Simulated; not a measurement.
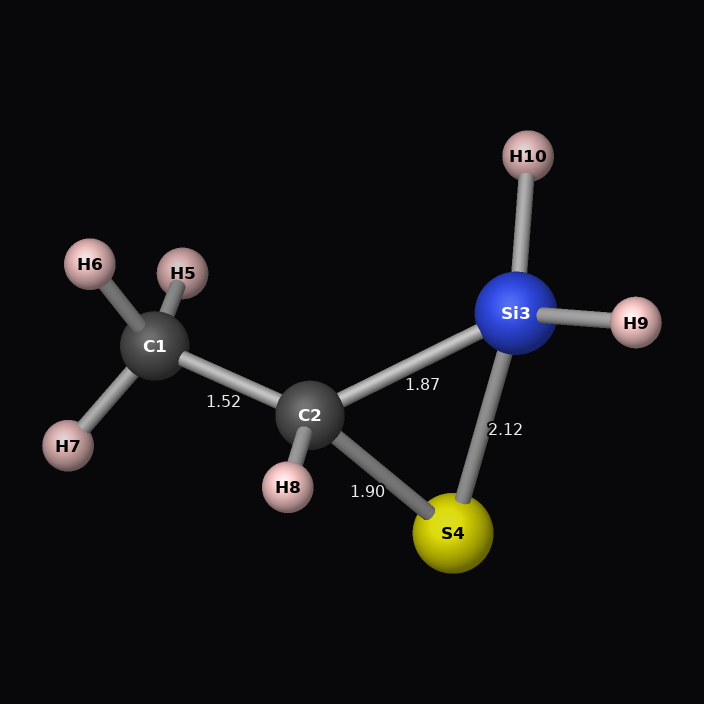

The numbers beside the sticks are distances in Å. Sticks don't show bond order. Computed geometry: PBE-D4/def2-SVP optimisation. No frequency run is at hand to confirm it as a minimum.

Question: Assign a bond order to each marked bond.

Answer: C1–C2 single; C2–Si3 single; C2–S4 single; Si3–S4 single.

Question: Write the SMILES.

Answer: C[C@@H]1[SiH2]S1

Timing: the calculation behind this (10 atoms in its input) took 10 s (wall time) on 2 threads of Arm Neoverse V1. The host was shared, and the program was a development build.
